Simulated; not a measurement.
## Au⁺: atomic calculation

The gold ion Au⁺ in the configuration [Xe] 4f14 5d10. Computed at this level: scalar-relativistic Kohn-Sham, PBEsol, spin-polarised, spherical densities, point nucleus (the in-house radial solver).

The input:
```
Z 79
configuration [Xe] 4f14 5d5 5d5
relativity scalar-relativistic
functional pbe_sol,pbe_sol
spin polarised
nucleus point
c 137.035999084
```

Energies in input and log are in hartree, lengths in bohr.

The program's output:
```
1s      1   1.0000       -2968.19201926
2s      1   1.0000        -523.96355380
2p      1   3.0000        -452.99923673
3s      1   1.0000        -123.89857223
3p      1   3.0000        -103.32057608
3d      1   5.0000         -81.34820170
4s      1   1.0000         -27.12276006
4p      1   3.0000         -20.37592020
4d      1   5.0000         -12.28190887
4f      1   7.0000          -3.29472665
5s      1   1.0000          -4.29779312
5p      1   3.0000          -2.51251094
5d      1   5.0000          -0.56436091
1s      2   1.0000       -2968.19201926
2s      2   1.0000        -523.96355380
2p      2   3.0000        -452.99923673
3s      2   1.0000        -123.89857223
3p      2   3.0000        -103.32057608
3d      2   5.0000         -81.34820170
4s      2   1.0000         -27.12276006
4p      2   3.0000         -20.37592020
4d      2   5.0000         -12.28190887
4f      2   7.0000          -3.29472665
5s      2   1.0000          -4.29779312
5p      2   3.0000          -2.51251094
5d      2   5.0000          -0.56436091
Etot -19006.266939378547
Ekin 21269.723301550453
Encl -47280.38806637809
Eh 7361.230529078928
Exc -356.8327036298421
err 8.298410622588744e-09
it 14
```

Orbitals:

| orbital | occupation | energy (eV) | ⟨r⟩ (bohr) | outer maximum (bohr) |
| --- | --- | --- | --- | --- |
| 1s up | 1 | −80768.6 | 0.01686 | 0.0104 |
| 1s down | 1 | −80768.6 | 0.01686 | 0.0104 |
| 2s up | 1 | −14257.8 | 0.07113 | 0.0602 |
| 2s down | 1 | −14257.8 | 0.07113 | 0.0602 |
| 2p up | 3 | −12326.7 | 0.06425 | 0.0498 |
| 2p down | 3 | −12326.7 | 0.06425 | 0.0498 |
| 3s up | 1 | −3371.5 | 0.1839 | 0.170 |
| 3s down | 1 | −3371.5 | 0.1839 | 0.170 |
| 3p down | 3 | −2811.5 | 0.1852 | 0.169 |
| 3p up | 3 | −2811.5 | 0.1852 | 0.169 |
| 3d down | 5 | −2213.6 | 0.1677 | 0.138 |
| 3d up | 5 | −2213.6 | 0.1677 | 0.138 |
| 4s up | 1 | −738.048 | 0.4071 | 0.383 |
| 4s down | 1 | −738.048 | 0.4071 | 0.383 |
| 4p up | 3 | −554.457 | 0.4337 | 0.403 |
| 4p down | 3 | −554.457 | 0.4337 | 0.403 |
| 4d up | 5 | −334.208 | 0.4585 | 0.410 |
| 4d down | 5 | −334.208 | 0.4585 | 0.410 |
| 5s up | 1 | −116.949 | 0.9271 | 0.848 |
| 5s down | 1 | −116.949 | 0.9271 | 0.848 |
| 4f up | 7 | −89.654 | 0.4988 | 0.375 |
| 4f down | 7 | −89.654 | 0.4988 | 0.375 |
| 5p down | 3 | −68.369 | 1.073 | 0.953 |
| 5p up | 3 | −68.369 | 1.073 | 0.953 |
| 5d up | 5 | −15.357 | 1.574 | 1.22 |
| 5d down | 5 | −15.357 | 1.574 | 1.22 |

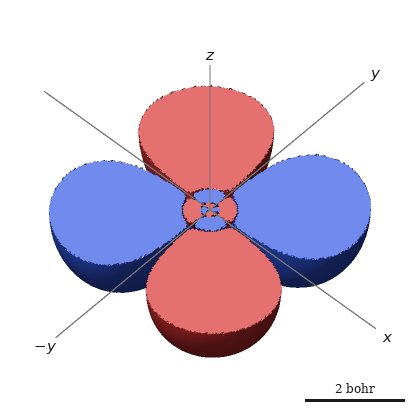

**Figure 1.** The 5d(xy) orbital. The surface of constant |ψ| that holds about 95 % of the electron is drawn, blue where ψ is positive and red where it is negative, with the half in front of the xy plane cut away and the cut face painted. The radial function comes from the spherical calculation and is multiplied by a real spherical harmonic; the overall sign is chosen so that the largest lobe of P(r) is positive; at the scalar-relativistic level it is the large component. It has the nodal planes xz and yz and 2 radial nodes, at r = 0.193 and 0.560 bohr. The outermost maximum of P² lies at 1.22 bohr, ⟨r⟩ = 1.57 bohr, 90 % of the charge lies within 2.46 bohr, and the eigenvalue is −15.4 eV, with 10 electrons in the shell.

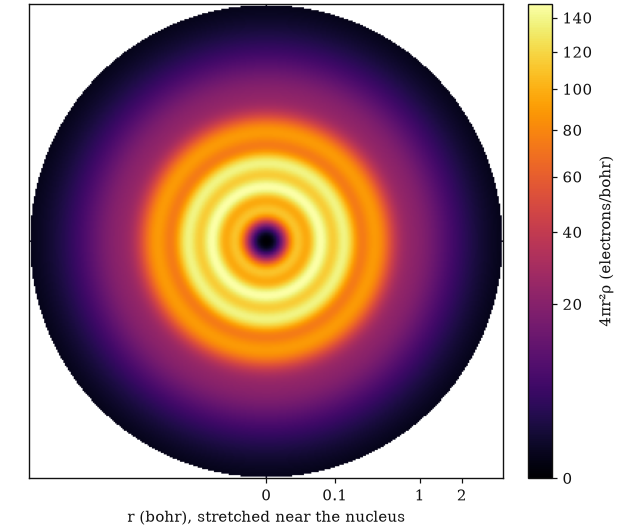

**Figure 2.** The radial density 4πr²ρ as a disc about the nucleus, with the radius drawn as r to the power 0.35. There are 4 maxima, at r = 0.0112, 0.0522, 0.144 and 0.376 bohr, parted by minima at 0.0218, 0.0928 and 0.267 bohr, inside which lie 1.9, 11.0 and 30.1 electrons. The configuration has 5 principal shells, so not every shell has a maximum of its own.

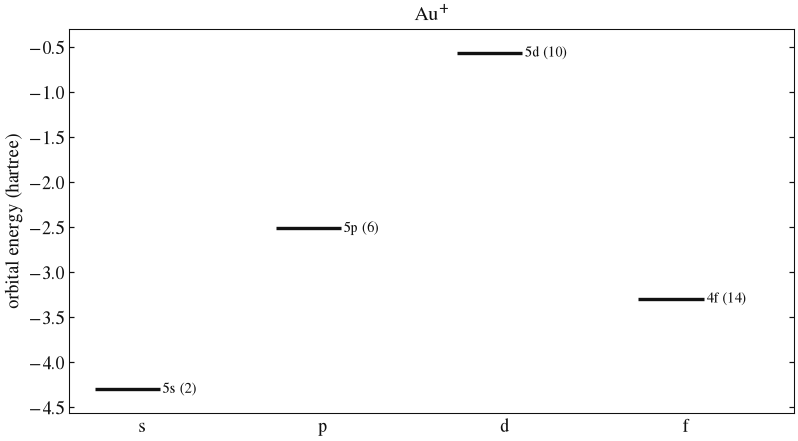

**Figure 3.** The outer levels are drawn by angular momentum (occupations in brackets). The highest occupied level is 5d at −0.564 hartree. The highest 3 occupied levels, from the top down, are 5d (−0.564 hartree), 5p (−2.51 hartree), 4f (−3.29 hartree).

Results in brief:

| quantity | value |
| --- | --- |
| outcome | converged |
| total energy | −19006.2669 hartree |
| kinetic energy | 21269.7233 hartree |
| electron–nucleus energy | −47280.3881 hartree |
| Hartree energy | 7361.2305 hartree |
| exchange–correlation energy | −356.832704 hartree |
| radius at density 0.001 e/bohr³ | 3.77 bohr |
| SCF iterations | 14 |
| hardware | 1 CPU thread, shared host |

Cost: the run behind this took 0.28 s of wall time on one thread (processor not recorded).
